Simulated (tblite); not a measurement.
**Run report: Al2SbP, single-point calculation**

System: Al2SbP (I-42d, 8 atoms in the cell).
Method: GFN2-xTB tight binding on a periodic cluster of cells at the zone centre (tblite 0.8.0).

The structure was built on a prototype by a generator; it need not be a known phase. The run did not end well. The geometry comes from this level: r2SCAN (a point of a series of volumes). It belongs to a series of runs on one base structure; here: volume -12%.

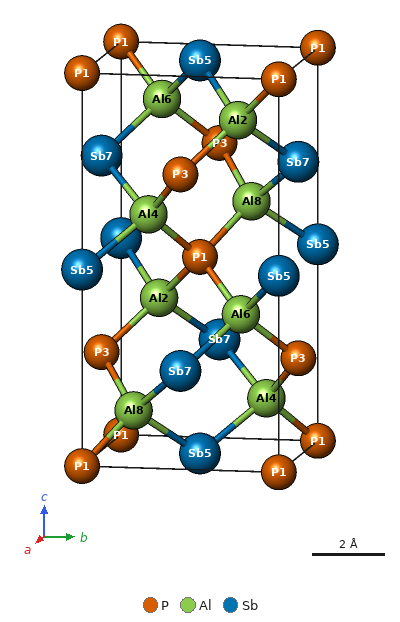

Fig. 1: The structure as given in the input (ball-and-stick view of the cell 2 times as large as that of the calculation, set on its symmetry axes, seen slightly off an axis; atoms are numbered from 1 in the order of the input). An atom can appear more than once, as a periodic image. Near neighbours in the periodic cell (some may lie outside the picture): P has 4 Al at 2.30 Å; Al has 2 P at 2.30 Å and 2 Sb at 2.54 Å; Sb has 4 Al at 2.54 Å.

### Input
```python
import json
from ase import Atoms
from ase.build import make_supercell
from ase.units import Bohr, GPa, Hartree
from tblite.interface import Calculator

atoms = Atoms(['P', 'Al', 'P', 'Al', 'Sb', 'Al', 'Sb', 'Al'],
              cell=[[-2.79270675, 2.79270675, 5.54256956], [2.79270675, -2.79270675, 5.54256956], [2.79270675, 2.79270675, -5.54256956]],
              scaled_positions=[[0.0, 0.0, 0.0], [0.625, 0.662782895, 0.537782895], [0.25, 0.75, 0.5], [0.912782895, 0.375, 0.037782895], [0.5, 0.5, 0.0], [0.125, 0.087217105, 0.462217105], [0.75, 0.25, 0.5], [0.337217105, 0.875, -0.037782895]],
              pbc=True)
cluster = make_supercell(atoms, [[0, 2, 2], [2, 0, 2], [1, 1, 0]])
calc = Calculator('GFN2-xTB', cluster.numbers, cluster.positions / Bohr, lattice=cluster.cell[:] / Bohr, periodic=cluster.pbc)
calc.set('temperature', 0.02 / Hartree)
calc.set('max-iter', 150)
res = calc.singlepoint()
levels = res.get('orbital-energies') * Hartree
nv = round(res.get('orbital-occupations').sum() / 2)
cells = len(cluster) // len(atoms)
out = {'energy_per_cell': res.get('energy') * Hartree / cells, 'homo': levels[nv - 1], 'lumo': levels[nv],
       'stress': (-res.get('virial') * Hartree / cluster.get_volume() / GPa).tolist(), 'charges': res.get('charges')[:len(atoms)].tolist(), 'electrons': 2 * nv / cells}
json.dump(out, open('results.json', 'w'))
for key, value in out.items():
    print(key, value)
```

Hardware: 1 thread of Arm Neoverse V1, 24 GiB of memory available, shared host.

Command:
```bash
python run.py
```

### What the program printed
```
------------------------------------------------------------
  cycle        total energy    energy error   density error
------------------------------------------------------------
      1     -108.6710600763  -1.0995256E+02   4.4608656E-01
      2     -109.0755595601  -4.0449948E-01   3.1622260E-01
      3     -109.4390560967  -3.6349654E-01   3.3195747E-01
      4     -110.9804409339  -1.5413848E+00   2.1197387E-01
      5     -110.9921057474  -1.1664814E-02   2.2404188E-01
      6     -110.9927055681  -5.9982077E-04   2.1623670E-01
      7     -110.0323159287   9.6038964E-01   2.0138133E-01
      8     -110.7686438438  -7.3632792E-01   1.3566086E-01
      9     -110.7024895824   6.6154261E-02   1.1448105E-01
     10     -110.6008009100   1.0168867E-01   9.7396467E-02
     11     -110.9772013902  -3.7640048E-01   5.9048970E-02
     12     -111.0189054833  -4.1704093E-02   2.9372049E-02
     13     -111.0243000762  -5.3945929E-03   2.3107906E-02
     14     -111.0226098655   1.6902107E-03   2.6081386E-02
     15     -111.0010899260   2.1519940E-02   4.1571516E-02
     16     -111.0419059241  -4.0815998E-02   1.5625803E-02
     17     -111.0441199315  -2.2140073E-03   1.5404810E-02
     18     -111.0508087692  -6.6888378E-03   1.6114662E-02
     19     -111.0549417755  -4.1330063E-03   1.7965972E-02
     20     -111.0523693578   2.5724177E-03   1.6730605E-02
     21     -111.0465502478   5.8191100E-03   1.5625050E-02
     22     -111.0443691806   2.1810672E-03   1.6420121E-02
     23     -111.0451722641  -8.0308354E-04   1.6304549E-02
     24     -111.0445969560   5.7530804E-04   1.6421661E-02
     25     -111.0417625694   2.8343867E-03   1.7120515E-02
     26     -111.0390732075   2.6893619E-03   1.8190681E-02
     27     -111.0388406929   2.3251460E-04   1.8300428E-02
     28     -111.0391095317  -2.6883886E-04   1.8223486E-02
     29     -111.0397651015  -6.5556973E-04   1.7900693E-02
     30     -111.0416032184  -1.8381169E-03   1.7250897E-02
     31     -111.0446125688  -3.0093504E-03   1.6834376E-02
     32     -111.0417621521   2.8504166E-03   1.7224920E-02
     33     -111.0413842859   3.7786628E-04   1.7276672E-02
     34     -111.0459279908  -4.5437049E-03   1.6820895E-02
     35     -111.0484720858  -2.5440951E-03   1.7319876E-02
     36     -111.0431246239   5.3474619E-03   1.6860162E-02
     37     -111.0425851338   5.3949007E-04   1.6847915E-02
     38     -111.0441837969  -1.5986631E-03   1.6612192E-02
     39     -111.0452472365  -1.0634395E-03   1.6624451E-02
     40     -111.0462268435  -9.7960702E-04   1.6747692E-02
     41     -111.0420560075   4.1708359E-03   1.6868992E-02
     42     -111.0405464536   1.5095540E-03   1.7328552E-02
     43     -111.0414942907  -9.4783718E-04   1.7071210E-02
     44     -111.0425591898  -1.0648991E-03   1.6858563E-02
     45     -111.0611548509  -1.8595661E-02   2.5301249E-02
     46     -111.0611331201   2.1730852E-05   2.5284865E-02
     47     -111.0567168005   4.4163196E-03   2.2272171E-02
     48     -111.0463922682   1.0324532E-02   1.7387221E-02
     49     -111.0424957017   3.8965666E-03   1.7596047E-02
     50     -111.0376213600   4.8743416E-03   1.9292230E-02
     51     -111.0332101174   4.4112426E-03   2.1888270E-02
     52     -111.0329626896   2.4742784E-04   2.2061288E-02
     53     -111.0315385325   1.4241571E-03   2.2986805E-02
     54     -111.0319219212  -3.8338871E-04   2.2732679E-02
     55     -111.0355387869  -3.6168657E-03   2.0466628E-02
     56     -111.0392765724  -3.7377855E-03   1.8604921E-02
     57     -111.0397268683  -4.5029590E-04   1.8414576E-02
     58     -111.0396522732   7.4595143E-05   1.8445240E-02
     59     -111.0395212333   1.3103992E-04   1.8588104E-02
     60     -111.0417931094  -2.2718761E-03   1.7977084E-02
     61     -111.0456318930  -3.8387836E-03   1.7813527E-02
     62     -111.0465222860  -8.9039302E-04   1.7945546E-02
     63     -111.0386702980   7.8519880E-03   1.9000931E-02
     64     -111.0364637844   2.2065137E-03   2.0082205E-02
     65     -111.0357536049   7.1017948E-04   2.0468045E-02
     66     -111.0360360276  -2.8242269E-04   2.0309713E-02
     67     -111.0374414611  -1.4054336E-03   1.9560208E-02
     68     -111.0398452878  -2.4038266E-03   1.8543750E-02
     69     -111.0417577807  -1.9124930E-03   1.8013765E-02
     70     -111.0419468088  -1.8902807E-04   1.7978469E-02
     71     -111.0413388496   6.0795918E-04   1.8097381E-02
     72     -111.0421291679  -7.9031827E-04   1.7929425E-02
     73     -111.0457929222  -3.6637543E-03   1.7861187E-02
     74     -111.0504106433  -4.6177211E-03   1.9312670E-02
     75     -111.0506361427  -2.2549943E-04   1.9419511E-02
     76     -111.0483461999   2.2899428E-03   1.8521002E-02
     77     -111.0442340145   4.1121853E-03   1.7863293E-02
     78     -111.0407390875   3.4949271E-03   1.8370933E-02
     79     -111.0379204335   2.8186540E-03   1.9378350E-02
     80     -111.0388651718  -9.4473832E-04   1.8958241E-02
     81     -111.0399274650  -1.0622932E-03   1.8561303E-02
     82     -111.0412545078  -1.3270428E-03   1.8185488E-02
     83     -111.0411148737   1.3963408E-04   1.8217726E-02
     84     -111.0400644220   1.0504517E-03   1.8501310E-02
     85     -111.0398805386   1.8388335E-04   1.8543868E-02
     86     -111.0421909798  -2.3104411E-03   1.7969789E-02
     87     -111.0444702094  -2.2792296E-03   1.7831407E-02
     88     -111.0408178077   3.6524017E-03   1.8245540E-02
     89     -111.0383657648   2.4520429E-03   1.9075092E-02
     90     -111.0393898433  -1.0240785E-03   1.8671090E-02
     91     -111.0428697379  -3.4798946E-03   1.7855336E-02
     92     -111.0489181345  -6.0483966E-03   1.8766263E-02
     93     -111.0493301081  -4.1197359E-04   1.8929222E-02
     94     -111.0473263192   2.0037889E-03   1.8262013E-02
     95     -111.0450223284   2.3039908E-03   1.7888242E-02
     96     -111.0429781387   2.0441898E-03   1.7910338E-02
     97     -111.0397691064   3.2090322E-03   1.8609656E-02
     98     -111.0396612996   1.0780687E-04   1.8648468E-02
     99     -111.0382876389   1.3736607E-03   1.9187467E-02
    100     -111.0375397327   7.4790619E-04   1.9525552E-02
    101     -111.0376090412  -6.9308462E-05   1.9492677E-02
    102     -111.0381608724  -5.5183120E-04   1.9239469E-02
    103     -111.0378481248   3.1274760E-04   1.9376262E-02
    104     -111.0383292582  -4.8113345E-04   1.9163198E-02
    105     -111.0404317691  -2.1025109E-03   1.8392476E-02
    106     -111.0425818836  -2.1501145E-03   1.7927307E-02
    107     -111.0432613120  -6.7942840E-04   1.7859583E-02
    108     -111.0428397625   4.2154942E-04   1.7898385E-02
    109     -111.0441565068  -1.3167443E-03   1.7837330E-02
    110     -111.0493604919  -5.2039851E-03   1.8965599E-02
    111     -111.0563071112  -6.9466192E-03   2.3009731E-02
    112     -111.0667313399  -1.0424229E-02   3.0924916E-02
    113     -111.1029442064  -3.6212867E-02   5.6754483E-02
    114     -111.7560991276  -6.5315492E-01   2.4515795E-01
    115     -110.8242290357   9.3187009E-01   9.9636832E-01
    116     -94.60730999052   1.6216919E+01   3.1390467E+00
    117      235.5281206860   3.3013543E+02   6.1434497E+00
    118      668.8818486793   4.3335373E+02   3.1144534E+01
    119      466.3464078117  -2.0253544E+02   5.2296316E+01
    120      366.2960839828  -1.0005032E+02   5.3628449E+01
    121      646.6082928214   2.8031221E+02   1.7408793E+03
    122      414.1471987258  -2.3246109E+02   7.8503689E+03
    123      376.5310746320  -3.7616124E+01   2.5924211E+04
    124      170.1701797210  -2.0636089E+02   2.7210738E+04
    125      405.2307606966   2.3506058E+02   1.0075715E+05
    126      845.7715188199   4.4054076E+02   2.7746444E+05
    127      889.7124037737   4.3940885E+01   1.9950117E+05
    128      706.1980923084  -1.8351431E+02   1.3620358E+06
    129      722.3180122737   1.6119920E+01   9.6663322E+06
    130      587.0343128020  -1.3528370E+02   3.9817672E+07
    131      609.1071311969   2.2072818E+01   2.2067296E+08
    132      583.7333608551  -2.5373770E+01   8.1343358E+08
    133      598.8448356907   1.5111475E+01   3.3452609E+09
    134      597.9210875383  -9.2374815E-01   1.2553689E+10
    135      602.1711921368   4.2501046E+00   4.6781852E+10
    136      599.5914392564  -2.5797529E+00   1.5813165E+11
    137      597.6819214236  -1.9095178E+00   4.9447649E+11
    138      592.9182227988  -4.7636986E+00   1.3876343E+12
    139      587.8122590244  -5.1059638E+00   3.5182691E+12
    140      578.0448644982  -9.7673945E+00   7.8009278E+12
    141      554.1739311971  -2.3870933E+01   1.4288234E+13
    142      439.8402248796  -1.1433371E+02   1.5844569E+13
    143      875.0289124657   4.3518869E+02   6.6275170E+12
    144      671.9297765349  -2.0309914E+02   1.5762086E+14
    145      654.5853478725  -1.7344429E+01   9.0341103E+14
    146      650.1832348213  -4.4021131E+00   4.2116404E+15
    147      648.7185555117  -1.4646793E+00   1.8008720E+16
    148      648.1895127898  -5.2904272E-01   7.3059463E+16
    149      647.9833063610  -2.0620643E-01   2.8453609E+17
    150      647.9093348975  -7.3971463E-02   1.0694952E+18
------------------------------------------------------------

 total:                                  19.121 sec
tblite.exceptions.TBLiteRuntimeError: SCF not converged in 150 cycles
```

### Outcome

- outcome: not converged
- space group (tolerance 0.01 Å): I-42d (122)
- wall time: 20 s
- peak memory: 0.13 GiB

The run did not converge. Its last values are not results.
